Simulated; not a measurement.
**Molecular dynamics, with input and output: B₂H₂F₂ (part 2 of 2)**

Continued. System: B₂H₂F₂. Method: RKS PBE-d4/6-31G*. The geometry comes from this level: PBE0-D4/def2-TZVP.

Geometry of the input (Å):
```
F  -0.9550  0.7833  -1.4400
B  -0.1813  0.7452  -0.3640
B  0.1854  -0.7489  0.3885
F  1.3017  -1.3972  0.0861
H  0.1962  1.8129  0.0487
H  -0.5050  -1.2594  1.2345
```

Trajectory as extended XYZ (Å, eV, eV/Å), 16 of the 51 frames kept, from step=0 to step=50
```
6
Properties=species:S:1:pos:R:3:forces:R:3 step=0 time_fs=0.0 energy=-6812.76694 temperature=1250.0
F    -0.9550    0.7833   -1.4400   -0.3882   0.0624  -0.5526
B    -0.1813    0.7452   -0.3640    0.2336  -0.1928   0.4011
B     0.1854   -0.7489    0.3885   -0.3354   0.3742   0.0087
F     1.3017   -1.3972    0.0861    0.5575  -0.3640  -0.1287
H     0.1962    1.8129    0.0487    0.0816   0.2389   0.0853
H    -0.5050   -1.2594    1.2345   -0.1490  -0.1187   0.1863
6
Properties=species:S:1:pos:R:3:forces:R:3 step=3 time_fs=6.0 energy=-6812.18376 temperature=674.2
F    -0.9267    0.8195   -1.4178   -3.2329   1.3169  -4.3619
B    -0.2402    0.6677   -0.4013    3.9694   0.5514   3.6149
B     0.1492   -0.6944    0.3385    0.4870  -2.6647   1.2529
F     1.3075   -1.4095    0.1160   -1.2063   0.7006   0.3728
H     0.4216    1.5857    0.1735   -0.8130   0.1157  -0.4882
H    -0.6203   -1.0650    1.2694    0.7958  -0.0199  -0.3906
6
Properties=species:S:1:pos:R:3:forces:R:3 step=7 time_fs=14.0 energy=-6812.25138 temperature=836.3
F    -0.9743    0.8910   -1.4554    0.2242   0.1851   0.7346
B    -0.1979    0.6380   -0.3700   -0.6474   2.4655  -2.8433
B     0.1318   -0.7172    0.2915   -0.1250  -1.5463   2.3506
F     1.2541   -1.4136    0.1622   -0.0339  -0.6615   0.2686
H     0.3604    1.5705    0.1785   -0.2506   0.2801   0.0812
H    -0.6628   -0.7830    1.3068    0.8328  -0.7229  -0.5916
6
Properties=species:S:1:pos:R:3:forces:R:3 step=10 time_fs=20.0 energy=-6812.33023 temperature=1117.6
F    -0.9999    0.9260   -1.4862    0.6700   0.0611   0.6543
B    -0.1670    0.6969   -0.4335   -1.1576   0.1676  -0.7485
B     0.1468   -0.7801    0.3054   -4.2090   3.5580   1.5093
F     1.1886   -1.4386    0.2064    4.3632  -3.4273  -0.4242
H     0.1814    1.6578    0.2424    0.0383   0.0815  -0.2948
H    -0.5687   -0.8757    1.3547    0.2952  -0.4409  -0.6961
6
Properties=species:S:1:pos:R:3:forces:R:3 step=13 time_fs=26.0 energy=-6812.38082 temperature=1077.3
F    -0.9998    0.9375   -1.5144   -0.5517   0.0337  -1.5358
B    -0.1686    0.7511   -0.5304   -0.3861   0.2938   2.9083
B     0.0824   -0.7663    0.3297    0.4906   0.3020   0.5589
F     1.1675   -1.5220    0.2322    0.8481  -0.3117  -0.7689
H     0.0211    1.8178    0.1685    0.4269  -0.9314  -0.7880
H    -0.4775   -1.1635    1.3472   -0.8277   0.6135  -0.3744
6
Properties=species:S:1:pos:R:3:forces:R:3 step=17 time_fs=34.0 energy=-6812.49088 temperature=1210.7
F    -1.0137    0.9208   -1.5972    0.5660  -0.5882   0.5707
B    -0.1940    0.7701   -0.5272   -0.1493   1.2262   0.4402
B     0.0750   -0.7409    0.3518    0.4973  -1.8542   0.0889
F     1.1334   -1.6338    0.2315   -0.9161   1.6154  -0.2873
H     0.1841    1.9215   -0.0796   -0.1267  -1.3558  -0.3232
H    -0.7023   -1.2590    1.1922    0.1288   0.9567  -0.4893
6
Properties=species:S:1:pos:R:3:forces:R:3 step=20 time_fs=40.0 energy=-6812.32759 temperature=966.8
F    -1.0187    0.8599   -1.6499    1.1362  -0.3930   2.2276
B    -0.2135    0.7749   -0.4934    0.9319   0.4717  -1.7907
B     0.0771   -0.7773    0.3474   -0.8537   0.4667  -1.3358
F     1.0949   -1.6686    0.2338   -0.8477   0.9484   0.3267
H     0.3807    1.8678   -0.2197   -0.8596  -0.8666  -0.0010
H    -0.9785   -1.0423    0.9061    0.4929  -0.6272   0.5733
6
Properties=species:S:1:pos:R:3:forces:R:3 step=23 time_fs=46.0 energy=-6812.23040 temperature=1127.0
F    -0.9919    0.7799   -1.6531    0.4017   0.0783   1.2748
B    -0.1988    0.7955   -0.5305    0.7871  -2.2916  -1.3311
B     0.0299   -0.8192    0.3019   -2.2132   1.7506  -0.6305
F     1.0462   -1.6843    0.2584   -0.5422   0.2626   0.2747
H     0.4215    1.7767   -0.3455   -0.0176   0.9973   0.3978
H    -1.1530   -1.0038    0.8229    1.5842  -0.7973   0.0143
6
Properties=species:S:1:pos:R:3:forces:R:3 step=27 time_fs=54.0 energy=-6812.43930 temperature=1196.3
F    -0.9665    0.6814   -1.6218   -0.6574   0.2038  -0.9804
B    -0.0925    0.7745   -0.6351    0.0318  -1.1379   0.6634
B    -0.0478   -0.7996    0.1754    0.1300  -1.4306   1.6001
F     0.9938   -1.6782    0.2735   -0.1226   1.0428  -0.6523
H     0.3711    1.8706   -0.4767    0.2924   0.0443   0.2824
H    -0.9862   -1.3986    0.8309    0.3260   1.2775  -0.9133
6
Properties=species:S:1:pos:R:3:forces:R:3 step=30 time_fs=60.0 energy=-6812.23077 temperature=1096.5
F    -0.9428    0.6088   -1.6194    0.0695   0.7017  -0.6234
B     0.0016    0.7327   -0.6616   -1.1236  -0.4277   0.1410
B    -0.1013   -0.8220    0.0955    1.6663  -0.8575   1.7760
F     0.9648   -1.6396    0.2732    0.7239   0.3915  -0.8080
H     0.4844    1.8560   -0.4968    0.0265  -0.6625  -0.0551
H    -0.9172   -1.4576    0.7176   -1.3626   0.8545  -0.4305
6
Properties=species:S:1:pos:R:3:forces:R:3 step=33 time_fs=66.0 energy=-6812.27128 temperature=1494.5
F    -0.9184    0.5462   -1.6198    0.9527   1.0068   0.1611
B     0.0673    0.6876   -0.6454   -1.7789  -0.5022  -0.6769
B    -0.1232   -0.8821    0.0624   -1.1730   1.0699   1.2689
F     0.9486   -1.6147    0.2420    0.5624  -1.2635   0.1135
H     0.6327    1.7813   -0.5215   -0.2306  -0.6580  -0.1575
H    -1.3050   -1.3021    0.4770    1.6675   0.3471  -0.7092
6
Properties=species:S:1:pos:R:3:forces:R:3 step=37 time_fs=74.0 energy=-6812.08429 temperature=1083.8
F    -0.8690    0.4864   -1.6660    1.1751   1.0648   0.5455
B     0.0838    0.6305   -0.6544   -0.0117   0.1597  -0.9719
B    -0.1699   -0.9186    0.0685    1.7042   1.5262  -0.3186
F     0.9511   -1.6592    0.1914   -0.9452  -0.5334   0.2492
H     0.9861    1.5772   -0.6929   -1.5048  -1.0971  -0.0350
H    -1.3097   -1.2288    0.0532   -0.4175  -1.1202   0.5307
6
Properties=species:S:1:pos:R:3:forces:R:3 step=40 time_fs=80.0 energy=-6812.08096 temperature=814.3
F    -0.7987    0.4544   -1.6783   -0.6334   0.7359  -1.2734
B     0.0764    0.5833   -0.6928   -0.1853  -0.8183   0.4046
B    -0.1706   -0.8768    0.0648    0.3854  -3.1307  -0.0583
F     0.9460   -1.7167    0.1600   -1.5263   1.1500   0.1863
H     0.9485    1.3383   -0.7842    0.7034   1.1656   0.0273
H    -1.2935   -1.5215   -0.0663    1.2562   0.8975   0.7135
6
Properties=species:S:1:pos:R:3:forces:R:3 step=43 time_fs=86.0 energy=-6812.14411 temperature=866.8
F    -0.7560    0.4291   -1.7301   -0.8093   0.6328  -1.2471
B     0.0881    0.5400   -0.7247    2.1718   1.2498  -0.1338
B    -0.1416   -0.8988    0.0437   -0.2467  -2.3750   0.1232
F     0.8946   -1.7536    0.1345    0.3610   0.3662   0.3302
H     1.0823    1.3397   -0.8667   -1.3034  -0.5355   0.3900
H    -1.1758   -1.5562   -0.0308   -0.1733   0.6618   0.5376
6
Properties=species:S:1:pos:R:3:forces:R:3 step=47 time_fs=94.0 energy=-6812.07998 temperature=778.7
F    -0.7101    0.4098   -1.8138    0.4290   0.5904   0.1571
B     0.1473    0.4894   -0.7482   -2.1419  -1.5619  -1.1591
B    -0.1025   -0.9635    0.0239   -4.4957   0.4133   0.7858
F     0.8552   -1.7849    0.1196    2.7710  -2.4764   0.4061
H     0.8992    1.3223   -0.7438    1.4539   1.9376   0.1395
H    -1.3480   -1.5031    0.2958    1.9838   1.0971  -0.3294
6
Properties=species:S:1:pos:R:3:forces:R:3 step=50 time_fs=100.0 energy=-6812.32167 temperature=1296.2
F    -0.6598    0.3834   -1.8736    0.2575   0.7358  -0.6650
B     0.1468    0.4347   -0.8001    0.1735   1.5464   0.5990
B    -0.1909   -1.0081    0.0282    2.6957   0.1867   0.2212
F     0.8880   -1.8465    0.1219   -1.0847  -0.0041   0.1002
H     0.8865    1.5453   -0.5473   -1.1797  -1.8771  -0.6307
H    -1.2262   -1.3013    0.4803   -0.8623  -0.5876   0.3754
```

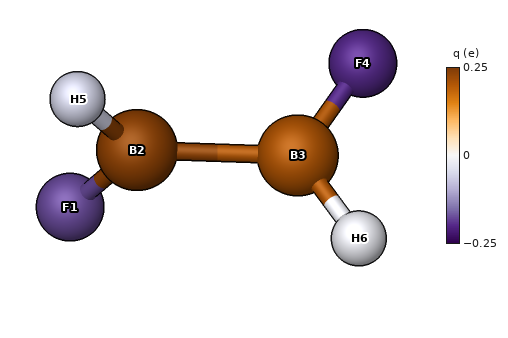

Fig. 1: Mulliken charges, as the colour of each atom (ball-and-stick view, seen at a tilt; atoms are numbered from 1 in the order of the input). By element: F −0.20 to −0.17, B +0.21 to +0.24 and H −0.05 to −0.02 e.

Results in brief

- outcome: finished
- mean temperature over the second half: 982 K
- trajectory: 50 steps, 100 fs
- ensemble: nvt_langevin
- temperature in the input: 1500 K
- time step: 2 fs
- potential energy (last step): −6812.3217 eV
- mean-field energy (last step): −6812.2538 eV
- dispersion energy (last step): −0.0679 eV
- SCF solution under orbital rotations (last step): stable
- largest force (length of the vector) (last step): 2.711 eV/Å
- dipole moment (last step): 0.37 D
- hardware: 2 threads of Arm Neoverse V2, 23 GiB of memory available, shared host
- wall time: 28 s (CPU time 53 s)
- peak memory: 0.1 GiB

So short a trajectory is not equilibrated. The logged temperature at the start can lie below the typed one, since it is counted over all degrees of freedom. The mean temperature stays far from the 1500 K of the thermostat over the second half: the run isn't equilibrated.
